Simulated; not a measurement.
Al₂Si₆₄Ni₁₅ (interface cell), 81 atoms, a = 6.65 Å, b = 6.65 Å, c = 34.92 Å, α = 90.00°, β = 90.00°, γ = 120.00°.

Computed without spin polarisation.

Theory: DFT PBEsol, scalar-relativistic, plane waves, PAW.

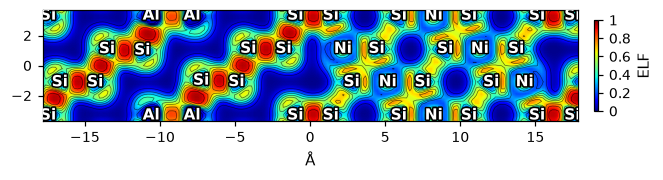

Al₂Si₆₄Ni₁₅ (interface cell). ELF on the (11̄0) plane of the calculation cell.

> Interpret the plot.

Atoms in the plane: Si, Al and Ni.
Si–Ni (2.24 Å): the ELF peaks at about 0.80 in the valence shell of Si, 0.8 Å from its nucleus, and is about 0.50 at the midpoint.
Al–Si (2.40 Å): the ELF peaks at about 0.95 between the atoms.
Si–Ni (2.29 Å): the ELF peaks at about 0.75 in the valence shell of Si, 0.9 Å from its nucleus, and is about 0.50 at the midpoint.
Si–Ni (2.36 Å): the ELF peaks at about 0.80 in the valence shell of Si, 0.9 Å from its nucleus, and is about 0.55 at the midpoint.
Si–Si (2.35 Å): the ELF peaks at about 0.95 between the atoms.
The features right at Ni lie inside the PAW spheres, where the map follows smoothed inner orbitals and isn't to be read closely.

Timing: the PBEsol relaxation behind this (81 atoms in its input) took 8.6 min of wall time on 8 threads of Arm Neoverse V1, with a peak memory of 15 GiB. Launch command: `dft run input.yaml --threads 8 --pin off --max-ram 40960MiB --backend cpu --events-out ev --progress --plain --runs-dir out`. The host was shared, and the program was a development build.
